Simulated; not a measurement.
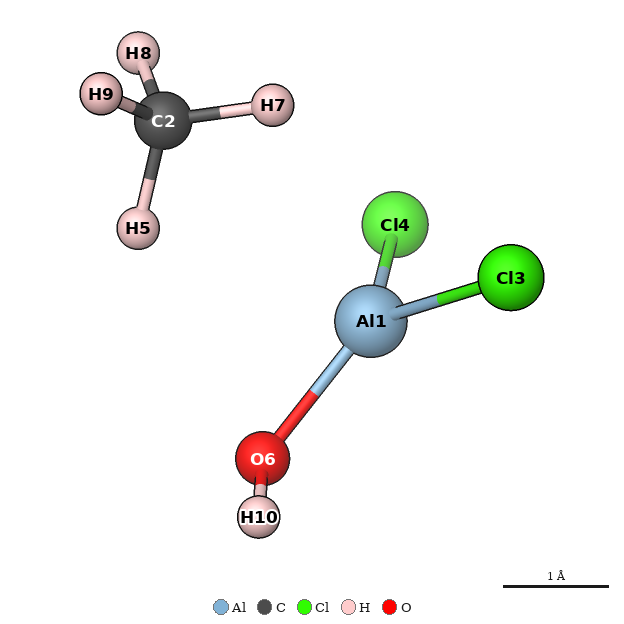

Orthographic view. Depth is shown by fading: the farther an atom, the more it takes the colour of the background. Computed geometry: PBE0-D4/def2-TZVP optimisation.

List the bonded neighbours of every atom.

Al1: Cl3, Cl4, O6
C2: H5, H7, H8, H9
Cl3: Al1
Cl4: Al1
H5: C2
O6: Al1, H10
H7: C2
H8: C2
H9: C2
H10: O6

Timing: the PBE0-D4/def2-TZVP run behind this (10 atoms in its input) needed 90 s of wall time on 8 threads of Intel Xeon at 2.5 GHz. The host was shared, and the program was a development build.
